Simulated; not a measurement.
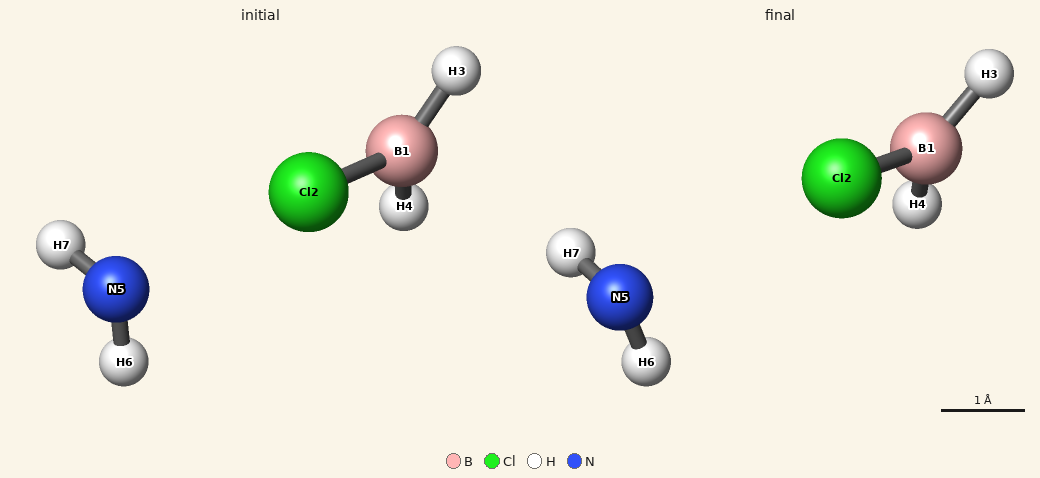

The structure of BNH4Cl (multiplicity 2) before (left) and after (right) a relaxation, at one scale.

Style: ball-and-stick. Shown from a free direction.

The run was meant to prepare an end point of a later path (reaction) calculation, from a guessed geometry; whether the relaxed structure still is that end point isn't judged here.

These are results of UKS B3LYP/6-31G*, not measurements. Set-up: collinear spin; force threshold 0.03 eV/Å; at most 50 steps.

Question: Summarise the run.

Answer: The largest moves after the best rigid fit, 0.23 Å, are those of Cl2 and N5. Largest moves by element: Cl 0.23 Å, N 0.23 Å, H 0.19 Å, B 0.06 Å. Some distances before and after: B1–Cl2 1.821 → 1.751 Å. After 9 accepted moves (11 points after the start) the energy has fallen by 0.071 eV. The largest force component goes from 1.4 to 0.0048 eV/Å. The line search rejected the trial steps at points 7, 9 of the run, counted from 0. The forces were under the threshold at step 6 (counted from 0), but the run went on from there.

Limits of the set-up: the start holds two separate molecules, 2.9 Å apart at their closest, whose relative position is a soft coordinate and is computed without a dispersion correction.

The B3LYP/6-31G* relaxation behind this (7 atoms in its input) took 16 s (wall time) on one thread of Intel Xeon 6975P-C (Granite Rapids), with a peak memory of 0.16 GiB. The command was `dft run input.yaml --threads 1 --pin off --max-ram 2048MiB --backend cpu --events-out ev --progress --plain --runs-dir out`. The host was shared, and the program was a development build.
